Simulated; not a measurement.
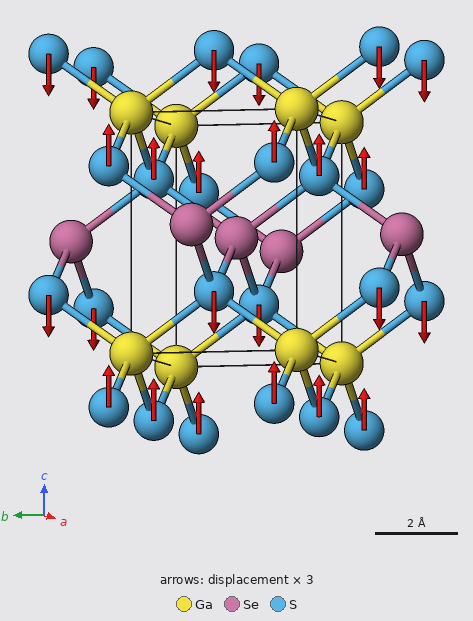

This is a relaxation of a crystal of GaSeS2 (a generated structure, set up in P-4m2) (coarse preliminary run). The starting structure is drawn; red arrows show the displacements (the part carried along by the change of the cell is left out), 3 times their true length.

Style: ball-and-stick. Shown: the cell of the calculation, from a free direction.

Theory: DFT PBE, scalar-relativistic, plane waves, PAW.

Input file:
```yaml
crystal:
  lattice:
    - [4.18227241, 0.0, 0.0]
    - [0.0, 4.18227241, 0.0]
    - [0.0, 0.0, 5.90269914]
  atoms:
    - { symbol: Ga, position: [0.0, 0.0, 0.0] }
    - { symbol: Se, position: [0.5, 0.5, 0.5] }
    - { symbol: S, position: [0.0, 0.5, 0.25039119] }
    - { symbol: S, position: [0.5, 0.0, 0.74960881] }
basis:
  ecutwfc: 420
kpoints:
  mp_grid: { grid: [4, 4, 4] }
hamiltonian:
  xc: pbe
scf:
  occupations: { method: gaussian, width: 0.1 }
  lower_state_search: "off"
output:
  forces: true
  stress: true
  eigenvalues: true
relax:
  adjacent_minimum: "off"
  f_tol: 0.04
  max_steps: 70
  cell: { stress_tol: 0.4 }
```

Launched with:
```bash
dft run input.yaml --threads 1 --pin off --max-ram 2560MiB --backend cpu --events-out ev --progress --plain --runs-dir out
```

> Which element moves most?

Sulfur: up to 0.35 Å, against 0.00 Å for selenium.

> What did the optimiser do to the structure, and how much energy did it gain?

Over 10 accepted moves (12 points after the start) the energy falls by 1.339 eV per cell of the calculation. Largest force component: 0.51 eV/Å at the start, 0.002 eV/Å at the end. The pressure goes from 1.66 to 0.05 GPa. At 2 points the geometry stayed and the basis and grid were re-selected for the new cell (energy shift of 22.9 meV per cell of the calculation at most each time). The largest moves relative to the cell, 0.35 Å, are those of S3 and S4. S4 goes along +c. Se and Ga stay in place. Cell: a = b 4.182 → 3.513 Å (−16.0 %), c 5.903 → 7.324 Å (+24.1 %). Volume −12.4 %. Among the contacts that change: Ga1–S3 2.561 → 2.300 Å, Se2–S3 2.558 → 2.797 Å. Among the angles between lasting bonds that change: Se2–S3–Se2 109.7° → 77.8°, S3–Se2–S3 109.7° → 77.8°, S3–Se2–S4 109.4° → 127.3°. The space group stays P-4m2 (No. 115).

Limits of the set-up: the k-point mesh may be coarse for a cell with partly filled bands.

Cost: the PBE cell relaxation behind this (4 atoms in its input) took 32 s on one thread of Intel Xeon 6975P-C (Granite Rapids), with a peak memory of 0.42 GiB. The host was shared, and the program was a development build.
